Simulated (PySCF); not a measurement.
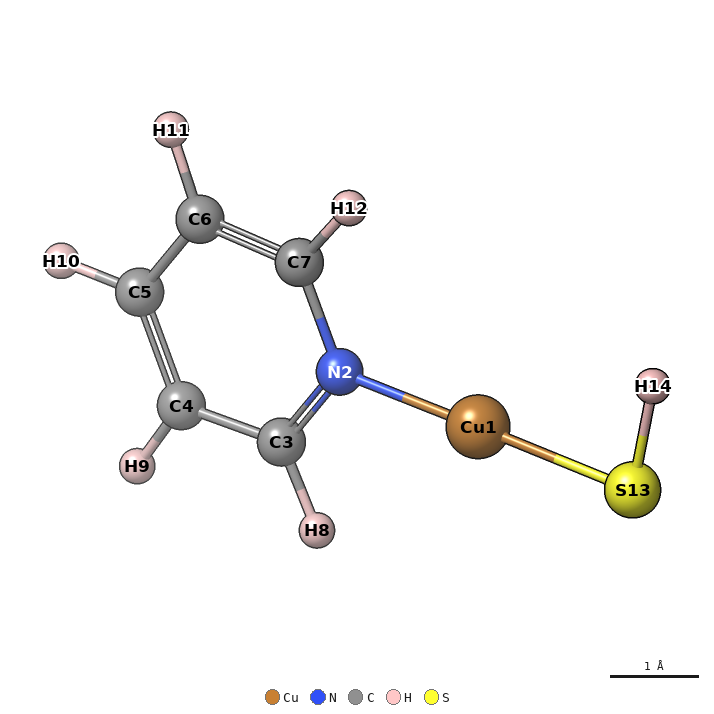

Orthographic view. Distant atoms are faded towards the background colour. The species is neutral and a spin singlet. Computed geometry: PBE0-D3(BJ)/def2-SVP optimisation. No frequency run is at hand to confirm it as a minimum. Other spin states may lie lower.

List the bonded neighbours of every atom.

Cu1: N2, S13
N2: Cu1, C3, C7
C3: N2, C4, H8
C4: C3, C5, H9
C5: C4, C6, H10
C6: C5, C7, H11
C7: N2, C6, H12
S13: Cu1, H14
(terminal hydrogens appear only as neighbours)

Cost: the PBE0-D3(BJ)/def2-SVP geometry optimisation behind this (14 atoms in its input) took 6.8 min of wall time on one thread of Intel Xeon at 2.5 GHz, with a peak memory of 0.69 GiB. The host was shared with other jobs.
